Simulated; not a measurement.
## Geometry relaxation of GaCl

- system: GaCl
- method: PBE0/def2-SVP, RKS

Figures and captions count atoms from 1; the log counts them from 0 in places.

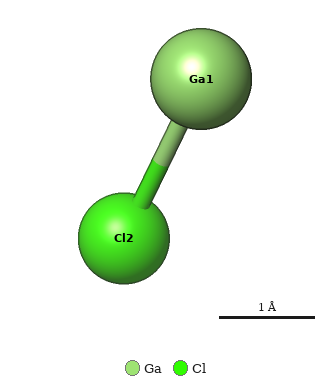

Figure 1. The starting structure (ball-and-stick view, seen at an oblique angle; atoms are numbered from 1 in the order of the input). Sticks mark near contacts.

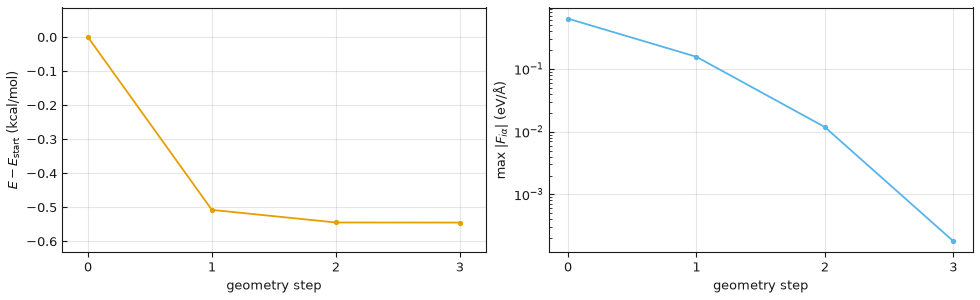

Figure 2. Progress of the relaxation, step by step (the first geometry is step 0 here and step 1 in the log).

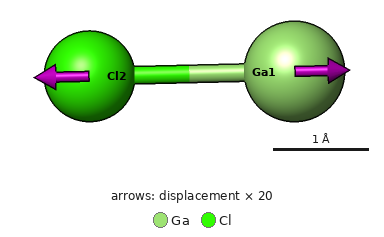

Figure 3. The starting structure with the displacements as pink arrows, magnified 20 times (ball-and-stick view, seen at a tilt). The two geometries are laid on each other by the best rigid fit. Over 3 geometry steps the energy falls by 0.54 kcal/mol. The largest force component goes from 0.64 to 0.00018 eV/Å. The largest moves after the best rigid fit, 0.030 Å, are those of Ga1 and Cl2. By element the largest moves are Cl 0.030 Å, Ga 0.030 Å. Among the contacts that change: Ga1–Cl2 2.157 → 2.217 Å. (Atoms are counted from 1 in the order of the input.)

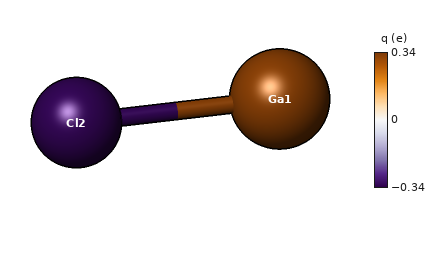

Figure 4. Mulliken charges, as the colour of each atom (ball-and-stick view, seen at a tilt; atoms are numbered from 1 in the order of the input). By element: Ga +0.32 and Cl −0.32 e.

These pictures come from the run below.

**The input**
```yaml
crystal:
  periodic: [false, false, false]
  atoms:
    - {symbol: Ga, position_ang: [0.066400, 0.649600, 0.112200]}
    - {symbol: Cl, position_ang: [1.343900, -1.010300, 0.629300]}
basis:
  gaussian: {orbitals: def2-SVP}
magnetization: {spin_polarized: false}
hamiltonian: {xc: {name: PBE0}}
relax: {}
```

Launched with:
```bash
dft run run.yaml --threads 1 --pin off --max-ram 3480MiB --events-out events.jsonl --progress --plain --runs-dir runs
```

**Output**
```
The last accepted step is kept in runs//last_step.txt (removed where the run ends without a failure and the disk answers)
Functional definition: PBE0
  name "PBE0"
  parameter a = 0.25
  parameter kappa = 0.804
  parameter beta = 0.06672455060314922
  exchange = (1 - a)*pbe_x(kappa = kappa, mu = beta*pi^2/3) + a*exact_x
  correlation = pbe_c(beta = beta)
503 factors; integrals over basis functions are off by at most 6.3e-4 eV
mean field evaluation 1: about -64879.9576 eV, gradient 1.8e1 eV
mean field evaluation 2: about -64879.1817 eV, gradient 2.5e1 eV
mean field evaluation 4: about -64880.6778 eV, gradient 3.6e-1 eV
mean field evaluation 8: about -64880.6818 eV, gradient 4.6e-3 eV
mean field -64880.68180474 eV, -2384.3210786186 hartree, gradient 3.7e-5 eV, S^2 0.000000; 0 other end points of the search recorded, 0 dependent functions left out
the calculation of the forces begins
reference -64880.68182396 eV, -2384.3210793248 hartree; 24, 24 occupied and 26, 26 virtual orbitals, 503 factors
relax step   1: F+E_penalty+E_count = -64880.68180474 eV  Δ(F+E_penalty+E_count) = +0.000e0 eV  max|allowed force component| = 6.357e-1 eV/Å  Δτ_max = 0.0000 Å  (24 SCF iters, accepted)
these checks for a lower state are left out or cut short: starts, cluster_reference, orbital_swaps, neighbouring_geometries, increment
503 factors; integrals over basis functions are off by at most 5.9e-4 eV
mean field evaluation 16: about -64880.7038 eV, gradient 4.4e-2 eV
mean field -64880.70381070 eV, -2384.3218873225 hartree, gradient 4.3e-6 eV, S^2 0.000000; 0 other end points of the search recorded, 0 dependent functions left out
the calculation of the forces begins
reference -64880.70383000 eV, -2384.3218880318 hartree; 24, 24 occupied and 26, 26 virtual orbitals, 503 factors
relax step   2: F+E_penalty+E_count = -64880.70381070 eV  Δ(F+E_penalty+E_count) = -2.201e-2 eV  max|allowed force component| = 1.566e-1 eV/Å  Δτ_max = 0.0217 Å  (29 SCF iters, accepted)
these checks for a lower state are left out or cut short: starts, cluster_reference, orbital_swaps, neighbouring_geometries, increment
503 factors; integrals over basis functions are off by at most 5.8e-4 eV
mean field -64880.70541801 eV, -2384.3219463903 hartree, gradient 4.4e-6 eV, S^2 0.000000; 0 other end points of the search recorded, 0 dependent functions left out
the calculation of the forces begins
reference -64880.70543734 eV, -2384.3219471007 hartree; 24, 24 occupied and 26, 26 virtual orbitals, 503 factors
relax step   3: F+E_penalty+E_count = -64880.70541801 eV  Δ(F+E_penalty+E_count) = -1.607e-3 eV  max|allowed force component| = 1.187e-2 eV/Å  Δτ_max = 0.0074 Å  (30 SCF iters, accepted)
these checks for a lower state are left out or cut short: starts, cluster_reference, orbital_swaps, neighbouring_geometries, increment
503 factors; integrals over basis functions are off by at most 5.7e-4 eV
mean field evaluation 32: about -64880.7054 eV, gradient 6.9e-6 eV
mean field -64880.70542769 eV, -2384.3219467458 hartree, gradient 4.1e-5 eV, S^2 0.000000; 0 other end points of the search recorded, 0 dependent functions left out
the calculation of the forces begins
reference -64880.70544702 eV, -2384.3219474563 hartree; 24, 24 occupied and 26, 26 virtual orbitals, 503 factors
relax step   4: F+E_penalty+E_count = -64880.70542769 eV  Δ(F+E_penalty+E_count) = -9.673e-6 eV  max|allowed force component| = 1.802e-4 eV/Å  Δτ_max = 0.0006 Å  (19 SCF iters, accepted)
503 factors; integrals over basis functions are off by at most 5.7e-4 eV
mean field -64880.70542769 eV, -2384.3219467458 hartree, gradient 4.1e-5 eV, S^2 0.000000; 1 other end points of the search recorded, 0 dependent functions left out
the calculation of the forces begins
reference -64880.70544702 eV, -2384.3219474563 hartree; 24, 24 occupied and 26, 26 virtual orbitals, 503 factors
Total energy: -64880.70544702 eV, -2384.3219474563 hartree
Atom 0 at     0.048771     0.672506     0.105064 Å, force    -0.000139     0.000180    -0.000056 eV/Å
Atom 1 at     1.361529    -1.033206     0.636436 Å, force     0.000139    -0.000180     0.000056 eV/Å
Dipole moment:    -0.250789     0.325859    -0.101513 e Å
```

**Trajectory as extended XYZ (Å, eV, eV/Å), 4 frames, from step=1 to step=4**
```
2
Properties=species:S:1:pos:R:3:forces:R:3 step=1 energy=-64880.68181
Ga    0.0664    0.6496    0.1122   -0.4893   0.6357  -0.1980
Cl    1.3439   -1.0103    0.6293    0.4893  -0.6357   0.1980
2
Properties=species:S:1:pos:R:3:forces:R:3 step=2 energy=-64880.70381
Ga    0.0535    0.6663    0.1070   -0.1205   0.1566  -0.0488
Cl    1.3568   -1.0270    0.6345    0.1205  -0.1566   0.0488
2
Properties=species:S:1:pos:R:3:forces:R:3 step=3 energy=-64880.70542
Ga    0.0491    0.6720    0.1052   -0.0091   0.0119  -0.0037
Cl    1.3612   -1.0327    0.6363    0.0091  -0.0119   0.0037
2
Properties=species:S:1:pos:R:3:forces:R:3 step=4 energy=-64880.70543
Ga    0.0488    0.6725    0.1051   -0.0001   0.0002  -0.0001
Cl    1.3615   -1.0332    0.6364    0.0001  -0.0002   0.0001
```

**Key numbers**

```csv
quantity,value
outcome,converged
total energy,−2384.321947 hartree
basis functions,50
largest force,0.000 eV/Å
SCF solution under orbital rotations,stable
dipole moment,2.03 D
hardware,"1 thread of Arm Neoverse V2, 24 GiB of memory available, shared host"
wall time,4.8 s
peak memory,0.096 GiB
```
